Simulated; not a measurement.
Single-point calculation of C5H11N

- system: C5H11N, multiplicity 3
- method: B3LYP/6-31G*, UKS

The geometry is that of the parent species in another charge or spin state. The geometry comes from this level: PBE0-D4/def2-TZVP.

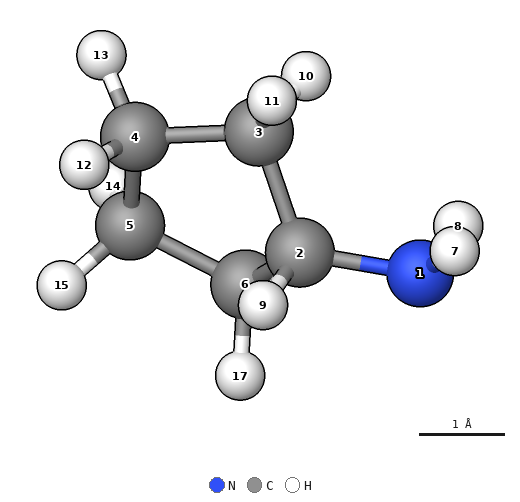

**Figure 1.** The structure as given in the input (ball-and-stick view, seen at a tilt; atoms are numbered from 1 in the order of the input). Bond lengths as drawn: C–C 1.52 to 1.55 Å, C–H 1.09 to 1.10 Å, C–N 1.45 Å and H–N 1.01 Å.

**Input**
```yaml
crystal:
  periodic: [false, false, false]
  atoms:
    - {symbol: N, position_ang: [0.078430, -1.999880, 1.073150]}
    - {symbol: C, position_ang: [0.284580, -0.628120, 0.655630]}
    - {symbol: C, position_ang: [0.798810, -0.371370, -0.762480]}
    - {symbol: C, position_ang: [0.561930, 1.121590, -0.962150]}
    - {symbol: C, position_ang: [-0.726990, 1.432220, -0.165450]}
    - {symbol: C, position_ang: [-1.006610, 0.184610, 0.686010]}
    - {symbol: H, position_ang: [0.946390, -2.520460, 1.038300]}
    - {symbol: H, position_ang: [-0.568200, -2.461000, 0.442180]}
    - {symbol: H, position_ang: [0.996070, -0.178700, 1.361310]}
    - {symbol: H, position_ang: [0.191390, -0.957200, -1.464080]}
    - {symbol: H, position_ang: [1.841340, -0.669270, -0.902090]}
    - {symbol: H, position_ang: [1.402910, 1.685630, -0.548810]}
    - {symbol: H, position_ang: [0.483790, 1.402360, -2.014090]}
    - {symbol: H, position_ang: [-1.564690, 1.649430, -0.831030]}
    - {symbol: H, position_ang: [-0.591440, 2.317620, 0.459040]}
    - {symbol: H, position_ang: [-1.800200, -0.419720, 0.231070]}
    - {symbol: H, position_ang: [-1.327510, 0.412290, 1.703480]}
basis:
  gaussian:
    orbitals: 6-31G_st_-spherical.json
magnetization:
  spin_polarized: true
  initial_magnetization: 2
hamiltonian:
  xc: {name: B3LYP}
accuracy: high
output: {orbitals: {seedname: orbitals}}
```

Machine: 1 thread of Arm Neoverse V2, 24 GiB of memory available, shared host.

Command:
```bash
dft run in.yaml --threads 1 --pin off --max-ram 3480MiB --events-out events.jsonl --progress --plain --runs-dir runs
```

**Output**
```
Functional definition: B3LYP
  name "B3LYP"
  parameter a0 = 0.2
  parameter ax = 0.72
  parameter ac = 0.81
  exchange = (1 - a0 - ax)*slater_x + ax*b88_x + a0*exact_x
  correlation = (1 - ac)*vwn_rpa_c + ac*lyp_c
2794 factors; integrals over basis functions are off by at most 3.3e-9 eV
mean field evaluation 1: about -6836.1084 eV, gradient 4.4e1 eV
mean field evaluation 2: about -6819.0621 eV, gradient 7.0e1 eV
mean field evaluation 4: about -6846.8982 eV, gradient 4.8e0 eV
mean field evaluation 8: about -6847.4985 eV, gradient 1.0e0 eV
mean field evaluation 16: about -6847.5132 eV, gradient 3.9e-3 eV
mean field evaluation 32: about -6847.5132 eV, gradient 3.9e-7 eV
mean field -6847.51320164 eV, -251.6414687490 hartree, gradient 7.8e-8 eV, S^2 2.003568; 3 other end points of the search recorded, 0 dependent functions left out
reference -6847.51324366 eV, -251.6414702933 hartree; 25, 23 occupied and 81, 83 virtual orbitals, 2794 factors
Total energy: -6847.51324366 eV, -251.6414702933 hartree
```

**Key numbers**

| quantity | value |
| --- | --- |
| outcome | converged |
| total energy | −251.641470 hartree |
| basis functions | 106 |
| ⟨S²⟩ | 2.004 |
| SCF solution under orbital rotations | stable |
| HOMO (either spin) | 0.23 eV |
| LUMO (either spin) | −5.05 eV |
| wall time | 40 s |
| peak memory | 0.64 GiB |
